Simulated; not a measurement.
# Y on the Mg(0001) surface

Y atoms on one face of a Mg(0001) slab of four planes, one for every nine atoms of the outermost plane. The atoms were relaxed with PBE. Deeper planes are drawn paler.

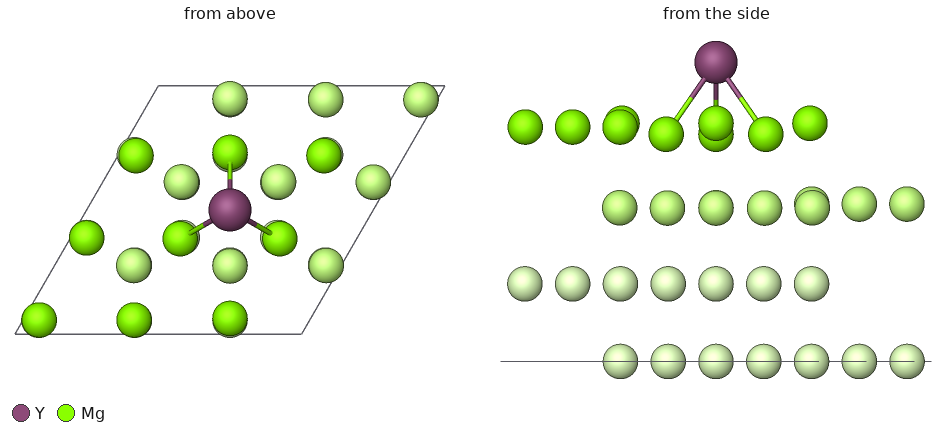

Each Y sits in a hollow between three atoms, 2.21 Å above the outermost plane of Mg, with Y–Mg distances of 3.09 Å. No atom of the second plane lies below it, which makes it the fcc hollow. Whether another site would be lower in energy isn't told by this run.

Measured cost: 7.7 min on 4 threads of Arm Neoverse V1, shared host (relaxation of atoms, PBE, YMg36, 37 atoms, k-mesh 4×4×1, cutoff 420 eV).
